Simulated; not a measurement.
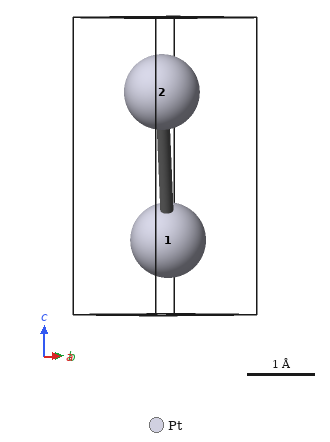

The structure as given in the input (ball-and-stick view of the cell of the calculation, seen at an oblique angle; atoms are numbered from 1 in the order of the input). An atom can appear more than once, as a periodic image. Near neighbours in the periodic cell (some may lie outside the picture): Pt has 12 Pt at 2.76 to 2.78 Å.

Pt: geometry relaxation (part 1 of 2)

- system: Pt (2 atoms in the cell)
- method: DFT, PBEsol, PAW with the program's default frozen-core files, scalar-relativistic, no spin polarisation

The structure was built on a prototype by a generator; it need not be a known phase. It belongs to a series of runs on one base structure; here: cell relaxed at zero pressure. Figures and captions count atoms from 1; the log counts them from 0 in places.

The input:
```yaml
crystal:
  lattice:
    - [2.7788142652, 0.0, 0.0]
    - [-1.3894071326, 2.4065237461, 0.0]
    - [0.0, 0.0, 4.5016791097]
  atoms:
    - { symbol: Pt, position: [0.3333333333, 0.6666666667, 0.25] }
    - { symbol: Pt, position: [0.6666666667, 0.3333333333, 0.75] }
kpoints:
  mp_grid: { grid: [17, 17, 10] }
scf:
  occupations: { method: fermi_dirac, width: 0.05 }
hamiltonian:
  xc: pbesol
  pseudopotentials: { kind: paw }
output:
  forces: true
  stress: true
  write_density: true
  write_potential: true
  elf: true
  volumetric_format: npy
relax:
  f_tol: 0.005
  max_steps: 40
  cell: {}
```

Hardware: 1 thread of Arm Neoverse V1, 112 GiB of memory available, shared host.

Launched with:
```bash
dft run input.yaml --threads 1 --pin off --max-ram 2048MiB --backend cpu --events-out ev --progress --plain --runs-dir out
```

Log:
```
Engine: dft, aarch64-unknown-linux-gnu
Pseudopotentials: kind: paw
Pseudopotential: Pt, paw, valence charge 18, recommended cutoff 420 eV (normal), Pt.paw
Functional definition: PBEsol
  exchange = pbesol_x
  correlation = pbesol_c
Crystal: 2 atoms, lattice volume = 30.104 Å³
Basis set: ecut = 420 eV, 591 PW (Γ), exchange–correlation on 40×40×64 points (8 copies of the dense FFT grid, shifted against one another)
Bands: 22, of which v1, the nominal top of the filled ones, is band 18 counted from 1 (17 counted from 0)
Symmetry: 24 space group operations
Space group: P63/mmc (ITA 194), of the structure as read, at distance tolerance 3.1e-5 Å
k-points: 198 of 2890
Non-local potential: Pt, projectors of the file, l = 0: 3, l = 1: 2, l = 2: 2, l = 3: 1
PAW form: soft (Blöchl's): semilocal exchange-correlation on the pseudo side does not see the compensation charge
PAW frozen core: Pt, regenerated for the run's functional, and the local potential with it (the file was generated under x = pbe(κ = 0.804, μ = 0.2195149727645171), c = pbe(β = 0.06672455060314922))
PAW one-centre angular grid: Pt, 590 points (default); XC on 64 Gauss nodes
Initial density: superposition of atomic densities (neutral atoms: chi_scale 0, normalization atom), corrected by the library's trained network
Initial wavefunctions: pseudopotential atomic-orbital guess
Functional: x = pbesol(κ = 0.804, μ = 0.12345679012345678), c = pbesol(β = 0.046)
SCF iter   1: F=—  HF=-24767.485674 eV  |F-HF|=—  |Δ(HF+E_count)|=         —  Δρ=8.91e-3  dr2=1.64e-2  ethr=1.77e-3  ⟨swp⟩=5.3  Hψ=17200  notcnv=0
preconditioner: auto → Kerker (q_TF=auto, 2.811 Å⁻¹)  [metal: Δε(μ)=0.003 eV  Ē_g=9.429 eV  σ=0.050 eV  W_gap=0.02  n_scr=10 (ndim 8)  ℏωp=30.3 eV  f_vac=0.000  D(μ)=4.68/eV (n_scr^D=72)]
SCF iter   2: F=—  HF=-24767.484241 eV  |F-HF|=—  |Δ(HF+E_count)|=   1.43e-3  Δρ=4.58e-3  dr2=4.27e-3  ethr=4.56e-5  ⟨swp⟩=2.2  Hψ=7161  notcnv=0
SCF iter   3: F=—  HF=-24767.483464 eV  |F-HF|=—  |Δ(HF+E_count)|=   7.78e-4  Δρ=6.56e-4  dr2=6.31e-5  ethr=1.19e-5  ⟨swp⟩=2.0  Hψ=6223  notcnv=0
SCF iter   4: F=—  HF=-24767.483473 eV  |F-HF|=—  |Δ(HF+E_count)|=   9.67e-6  Δρ=1.03e-4  dr2=2.65e-6  ethr=1.75e-7  ⟨swp⟩=1.3  Hψ=4877  notcnv=0
SCF iter   5: F=—  HF=-24767.483473 eV  |F-HF|=—  |Δ(HF+E_count)|=   5.60e-8  Δρ=2.92e-5  dr2=1.56e-7  ethr=7.36e-9  ⟨swp⟩=2.1  Hψ=7899  notcnv=0
SCF iter   6: F=-24767.483473 eV  HF=-24767.483473 eV  |F-HF|=4.18e-9  |Δ(HF+E_count)|=   3.51e-8  Δρ=6.70e-6  dr2=1.13e-8  ethr=2.78e-10  ⟨swp⟩=7.0  Hψ=24529  notcnv=0
SCF 1 converged in 6 iterations: F = -24767.483473 eV  dr2 = 1.13e-8
  greatest PAW one-centre occupation: 1.000 electrons in one spin orbital (limit 2), on the Pt atom at site 1 (counted from 0), in its partial waves of l = 0
relax step   1: F+E_penalty+E_count = -24767.48347339 eV  Δ(F+E_penalty+E_count) = +0.000e0 eV  max|allowed force component| = 1.527e-16 eV/Å  Δτ_max = 0.0000 Å  P = +1.573 GPa  Ω = 30.104 Å³  (6 SCF iters, dr2 threshold 1.00e-7 eV, accepted)
Crystal: 2 atoms, lattice volume = 30.516 Å³
Basis set: ecut = 420 eV, 597 PW (Γ), exchange–correlation on 40×40×64 points (8 copies of the dense FFT grid, shifted against one another)
Initial density: handed on by an earlier stage of this run
Initial wavefunctions: those handed on with the density
iter 1 solved again at ethr=4.94e-5 eV; its pass at ethr=3.10e-3 eV (dr2=1.78e-2 eV) is discarded
SCF iter   1: F=—  HF=-24767.530654 eV  |F-HF|=—  |Δ(HF+E_count)|=         —  Δρ=1.43e-2  dr2=1.61e-2  ethr=4.94e-5  ⟨swp⟩=2.2  Hψ=23883  notcnv=0
preconditioner: auto → Kerker (q_TF=auto, 2.804 Å⁻¹)  [metal: Δε(μ)=0.005 eV  Ē_g=9.338 eV  σ=0.050 eV  W_gap=0.03  n_scr=10 (ndim 8)  ℏωp=30.1 eV  f_vac=0.000  D(μ)=3.88/eV (n_scr^D=54)]
SCF iter   2: F=—  HF=-24767.526799 eV  |F-HF|=—  |Δ(HF+E_count)|=   3.85e-3  Δρ=6.64e-3  dr2=3.38e-3  ethr=4.49e-5  ⟨swp⟩=1.0  Hψ=4356  notcnv=0
SCF iter   3: F=—  HF=-24767.525844 eV  |F-HF|=—  |Δ(HF+E_count)|=   9.55e-4  Δρ=6.80e-4  dr2=4.02e-5  ethr=9.40e-6  ⟨swp⟩=1.9  Hψ=7263  notcnv=0
SCF iter   4: F=—  HF=-24767.525826 eV  |F-HF|=—  |Δ(HF+E_count)|=   1.76e-5  Δρ=1.02e-4  dr2=1.85e-6  ethr=1.12e-7  ⟨swp⟩=2.2  Hψ=7148  notcnv=0
iter 5 did not close the SCF: its close was put off for the readings that it lacked (scf_convergence_deferred on its scf_iter line)
SCF iter   5: F=-24767.525826 eV  HF=-24767.525826 eV  |F-HF|=5.86e-8  |Δ(HF+E_count)|=   4.05e-7  Δρ=2.46e-5  dr2=1.13e-7  ethr=5.13e-9  ⟨swp⟩=2.5  Hψ=7138  notcnv=0
SCF iter   6: F=-24767.525826 eV  HF=-24767.525826 eV  |F-HF|=3.46e-10  |Δ(HF+E_count)|=   3.71e-8  Δρ=3.21e-6  dr2=2.15e-9  ethr=3.14e-10  ⟨swp⟩=5.1  Hψ=24577  notcnv=0
SCF 2 converged in 6 iterations: F = -24767.525826 eV  dr2 = 2.15e-9
relax step   2: F+E_penalty+E_count = -24767.52582603 eV  Δ(F+E_penalty+E_count) = -4.235e-2 eV  max|allowed force component| = 1.480e-16 eV/Å  Δτ_max = 0.0000 Å  P = -2.321 GPa  Ω = 30.516 Å³  energy of the carried Pulay correction = -1.488e-4 eV  (6 SCF iters, dr2 threshold 2.00e-7 eV, accepted)
Crystal: 2 atoms, lattice volume = 30.033 Å³
iter 1 solved again at ethr=3.54e-6 eV; its pass at ethr=3.10e-3 eV (dr2=1.27e-3 eV) is discarded
SCF iter   1: F=—  HF=-24767.525409 eV  |F-HF|=—  |Δ(HF+E_count)|=         —  Δρ=3.34e-3  dr2=9.96e-4  ethr=3.54e-6  ⟨swp⟩=2.2  Hψ=24291  notcnv=0
preconditioner: auto → Kerker (q_TF=auto, 2.812 Å⁻¹)  [metal: Δε(μ)=0.006 eV  Ē_g=9.504 eV  σ=0.050 eV  W_gap=0.03  n_scr=10 (ndim 8)  ℏωp=30.3 eV  f_vac=0.000  D(μ)=3.72/eV (n_scr^D=42)]
SCF iter   2: F=—  HF=-24767.525213 eV  |F-HF|=—  |Δ(HF+E_count)|=   1.95e-4  Δρ=1.63e-3  dr2=2.40e-4  ethr=2.77e-6  ⟨swp⟩=1.0  Hψ=4356  notcnv=0
SCF iter   3: F=—  HF=-24767.525156 eV  |F-HF|=—  |Δ(HF+E_count)|=   5.72e-5  Δρ=1.85e-4  dr2=4.82e-6  ethr=6.68e-7  ⟨swp⟩=2.0  Hψ=6549  notcnv=0
SCF iter   4: F=—  HF=-24767.525141 eV  |F-HF|=—  |Δ(HF+E_count)|=   1.49e-5  Δρ=2.53e-5  dr2=1.15e-7  ethr=1.34e-8  ⟨swp⟩=2.5  Hψ=7092  notcnv=0
iter 5 did not close the SCF: its close was put off for the readings that it lacked (scf_convergence_deferred on its scf_iter line)
SCF iter   5: F=-24767.525141 eV  HF=-24767.525141 eV  |F-HF|=3.55e-9  |Δ(HF+E_count)|=   3.25e-9  Δρ=6.56e-6  dr2=1.21e-8  ethr=3.18e-10  ⟨swp⟩=1.6  Hψ=5628  notcnv=0
SCF iter   6: F=-24767.525141 eV  HF=-24767.525141 eV  |F-HF|=1.09e-10  |Δ(HF+E_count)|=   2.03e-9  Δρ=1.53e-6  dr2=5.18e-10  ethr=3.35e-11  ⟨swp⟩=4.3  Hψ=22721  notcnv=0
SCF 3 converged in 6 iterations: F = -24767.525141 eV  dr2 = 5.18e-10
relax step   3: F+E_penalty+E_count = -24767.52514132 eV  Δ(F+E_penalty+E_count) = +6.847e-4 eV  max|allowed force component| = 8.558e-17 eV/Å  Δτ_max = 0.0000 Å  P = +2.509 GPa  Ω = 30.033 Å³  energy of the carried Pulay correction = +4.244e-5 eV  (6 SCF iters, dr2 threshold 2.00e-7 eV, rejected (line search))
Crystal: 2 atoms, lattice volume = 30.276 Å³
iter 1 solved again at ethr=9.66e-7 eV; its pass at ethr=3.10e-3 eV (dr2=3.48e-4 eV) is discarded
SCF iter   1: F=—  HF=-24767.528308 eV  |F-HF|=—  |Δ(HF+E_count)|=         —  Δρ=2.10e-3  dr2=3.74e-4  ethr=9.66e-7  ⟨swp⟩=2.1  Hψ=24944  notcnv=0
preconditioner: auto → Kerker (q_TF=auto, 2.808 Å⁻¹)  [metal: Δε(μ)=0.004 eV  Ē_g=9.426 eV  σ=0.050 eV  W_gap=0.02  n_scr=10 (ndim 8)  ℏωp=30.2 eV  f_vac=0.000  D(μ)=3.92/eV (n_scr^D=66)]
SCF iter   2: F=—  HF=-24767.528235 eV  |F-HF|=—  |Δ(HF+E_count)|=   7.31e-5  Δρ=1.01e-3  dr2=8.66e-5  ethr=9.66e-7  ⟨swp⟩=1.0  Hψ=4356  notcnv=0
SCF iter   3: F=—  HF=-24767.528201 eV  |F-HF|=—  |Δ(HF+E_count)|=   3.44e-5  Δρ=1.13e-4  dr2=1.61e-6  ethr=2.41e-7  ⟨swp⟩=1.8  Hψ=6580  notcnv=0
SCF iter   4: F=—  HF=-24767.528199 eV  |F-HF|=—  |Δ(HF+E_count)|=   1.36e-6  Δρ=1.48e-5  dr2=4.38e-8  ethr=4.47e-9  ⟨swp⟩=2.4  Hψ=7228  notcnv=0
SCF iter   5: F=—  HF=-24767.528199 eV  |F-HF|=—  |Δ(HF+E_count)|=   4.01e-9  Δρ=3.59e-6  dr2=3.76e-9  ethr=1.22e-10  ⟨swp⟩=1.6  Hψ=5462  notcnv=0
SCF iter   6: F=—  HF=-24767.528199 eV  |F-HF|=—  |Δ(HF+E_count)|=  7.64e-10  Δρ=8.49e-7  dr2=1.59e-10  ethr=1.04e-11  ⟨swp⟩=2.5  Hψ=6188  notcnv=0
SCF iter   7: F=-24767.528199 eV  HF=-24767.528199 eV  |F-HF|=7.28e-12  |Δ(HF+E_count)|=  3.64e-12  Δρ=1.38e-7  dr2=3.74e-12  ethr=1.00e-12  ⟨swp⟩=5.1  Hψ=18195  notcnv=0
SCF 4 converged in 7 iterations: F = -24767.528199 eV  dr2 = 3.74e-12
relax step   4: F+E_penalty+E_count = -24767.52819925 eV  Δ(F+E_penalty+E_count) = -2.373e-3 eV  max|allowed force component| = 2.313e-17 eV/Å  Δτ_max = 0.0000 Å  P = -0.049 GPa  Ω = 30.276 Å³  energy of the carried Pulay correction = -5.459e-5 eV  (7 SCF iters, accepted)
Crystal: 2 atoms, lattice volume = 30.272 Å³
iter 1 solved again at ethr=1.05e-8 eV; its pass at ethr=3.10e-3 eV (dr2=3.78e-6 eV) is discarded
SCF iter   1: F=—  HF=-24767.528223 eV  |F-HF|=—  |Δ(HF+E_count)|=         —  Δρ=1.29e-4  dr2=1.28e-6  ethr=1.05e-8  ⟨swp⟩=2.0  Hψ=20906  notcnv=0
preconditioner: auto → Kerker (q_TF=auto, 2.808 Å⁻¹)  [metal: Δε(μ)=0.002 eV  Ē_g=9.436 eV  σ=0.050 eV  W_gap=0.01  n_scr=10 (ndim 8)  ℏωp=30.2 eV  f_vac=0.000  D(μ)=3.89/eV (n_scr^D=66)]
SCF iter   2: F=—  HF=-24767.528207 eV  |F-HF|=—  |Δ(HF+E_count)|=   1.61e-5  Δρ=6.08e-5  dr2=2.75e-7  ethr=3.57e-9  ⟨swp⟩=1.0  Hψ=4356  notcnv=0
iter 3 did not close the SCF: its close was put off for the readings that it lacked (scf_convergence_deferred on its scf_iter line)
SCF iter   3: F=-24767.528207 eV  HF=-24767.528207 eV  |F-HF|=4.11e-10  |Δ(HF+E_count)|=   7.18e-8  Δρ=6.17e-6  dr2=3.68e-9  ethr=7.63e-10  ⟨swp⟩=1.1  Hψ=4483  notcnv=0
iter 4 did not close the SCF: its close was put off for the readings that it lacked (scf_convergence_deferred on its scf_iter line)
SCF iter   4: F=-24767.528207 eV  HF=-24767.528207 eV  |F-HF|=6.55e-11  |Δ(HF+E_count)|=  4.91e-10  Δρ=7.69e-7  dr2=1.63e-10  ethr=1.02e-11  ⟨swp⟩=2.1  Hψ=7317  notcnv=0
iter 5 did not close the SCF: its close was put off for the readings that it lacked (scf_convergence_deferred on its scf_iter line)
SCF iter   5: F=-24767.528207 eV  HF=-24767.528207 eV  |F-HF|=1.46e-11  |Δ(HF+E_count)|=  3.27e-11  Δρ=1.77e-7  dr2=7.76e-12  ethr=1.00e-12  ⟨swp⟩=1.1  Hψ=4370  notcnv=0
SCF iter   6: F=-24767.528207 eV  HF=-24767.528207 eV  |F-HF|=7.28e-12  |Δ(HF+E_count)|=  1.09e-11  Δρ=3.45e-8  dr2=2.14e-13  ethr=1.00e-12  ⟨swp⟩=4.0  Hψ=18248  notcnv=0
SCF 5 converged in 6 iterations: F = -24767.528207 eV  dr2 = 2.14e-13
relax step   5: F+E_penalty+E_count = -24767.52820679 eV  Δ(F+E_penalty+E_count) = -7.543e-6 eV  max|allowed force component| = 8.327e-17 eV/Å  Δτ_max = 0.0000 Å  P = -0.004 GPa  Ω = 30.272 Å³  energy of the carried Pulay correction = -5.310e-5 eV  (6 SCF iters, accepted)
Initial wavefunctions: pseudopotential atomic-orbital guess (no wavefunctions were taken with the density)
iter 1 solved again at ethr=7.60e-9 eV; its pass at ethr=3.10e-3 eV (dr2=2.73e-6 eV) is discarded
SCF iter   1: F=—  HF=-24767.528218 eV  |F-HF|=—  |Δ(HF+E_count)|=         —  Δρ=1.52e-4  dr2=3.00e-7  ethr=7.60e-9  ⟨swp⟩=4.0  Hψ=31226  notcnv=0
SCF iter   2: F=—  HF=-24767.528205 eV  |F-HF|=—  |Δ(HF+E_count)|=   1.32e-5  Δρ=7.69e-5  dr2=6.93e-8  ethr=8.34e-10  ⟨swp⟩=1.0  Hψ=4359  notcnv=0
SCF iter   3: F=—  HF=-24767.528206 eV  |F-HF|=—  |Δ(HF+E_count)|=   8.23e-7  Δρ=5.31e-6  dr2=1.19e-9  ethr=1.92e-10  ⟨swp⟩=2.0  Hψ=6953  notcnv=0
iter 4 did not close the SCF: its close was put off for the readings that it lacked (scf_convergence_deferred on its scf_iter line)
SCF iter   4: F=-24767.528206 eV  HF=-24767.528206 eV  |F-HF|=0.00e0  |Δ(HF+E_count)|=   2.76e-9  Δρ=3.92e-7  dr2=8.00e-12  ethr=3.31e-12  ⟨swp⟩=2.7  Hψ=7667  notcnv=0
iter 5 did not close the SCF: its close was put off for the readings that it lacked (scf_convergence_deferred on its scf_iter line)
SCF iter   5: F=-24767.528206 eV  HF=-24767.528206 eV  |F-HF|=1.09e-11  |Δ(HF+E_count)|=  3.64e-12  Δρ=4.49e-8  dr2=2.56e-13  ethr=1.00e-12  ⟨swp⟩=1.0  Hψ=4356  notcnv=0
iter 6 did not close the SCF: its close was put off for the readings that it lacked (scf_convergence_deferred on its scf_iter line)
SCF iter   6: F=-24767.528206 eV  HF=-24767.528206 eV  |F-HF|=3.64e-12  |Δ(HF+E_count)|=  3.64e-12  Δρ=9.67e-9  dr2=1.76e-14  ethr=1.00e-12  ⟨swp⟩=1.0  Hψ=4356  notcnv=0
iter 7 did not close the SCF: its close was put off for the readings that it lacked (scf_convergence_deferred on its scf_iter line)
SCF iter   7: F=-24767.528206 eV  HF=-24767.528206 eV  |F-HF|=7.28e-12  |Δ(HF+E_count)|=    0.00e0  Δρ=1.78e-9  dr2=4.82e-16  ethr=1.00e-12  ⟨swp⟩=1.0  Hψ=4356  notcnv=0
SCF iter   8: F=-24767.528206 eV  HF=-24767.528206 eV  |F-HF|=1.46e-11  |Δ(HF+E_count)|=  7.28e-12  Δρ=4.01e-10  dr2=2.73e-17  ethr=1.00e-12  ⟨swp⟩=2.0  Hψ=10795  notcnv=0
SCF 6 converged in 8 iterations: F = -24767.528206 eV  dr2 = 2.73e-17
relax step   6: F+E_penalty+E_count = -24767.52820554 eV  Δ(F+E_penalty+E_count) = +1.257e-6 eV  max|allowed force component| = 7.401e-17 eV/Å  Δτ_max = 0.0000 Å  P = +0.003 GPa  Ω = 30.272 Å³  stress off target by 5.64e-3 GPa  SCF on the basis re-selected at this cell (its energy is not comparable with the rows above)  (8 SCF iters)
```

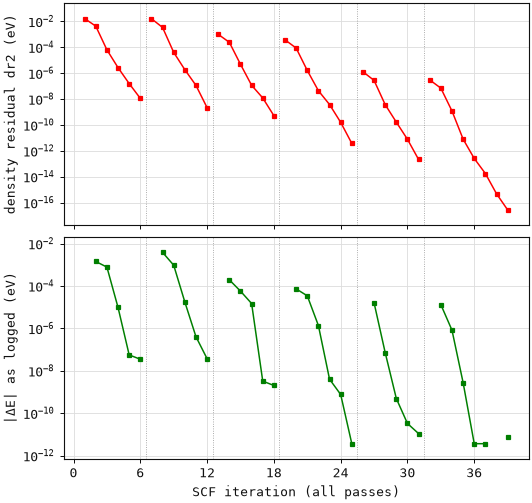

Convergence of the self-consistent field: density residual dr2 and size of the energy change against the SCF iteration. The dotted lines part the SCF passes of the relaxation: geometry steps, rejected trials and re-solves on a re-selected basis. The 6 passes take 6 to 8 iterations each, 39 in all.

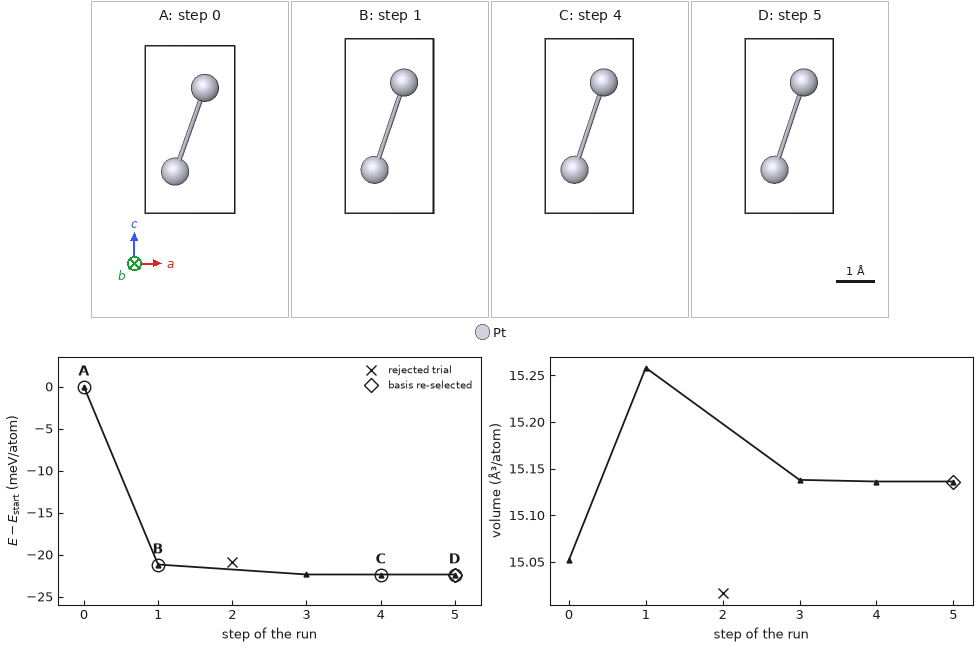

Frames of the relaxation (ball-and-stick view of the cell of the calculation, along the b axis) above the curves, on which the letters mark them (the first geometry is step 0 here and step 1 in the log).

Cost: the run behind this (2 atoms in its input) took 41 s (wall time) on one thread of Arm Neoverse V1. The machine was shared with other jobs. The program was a development build.
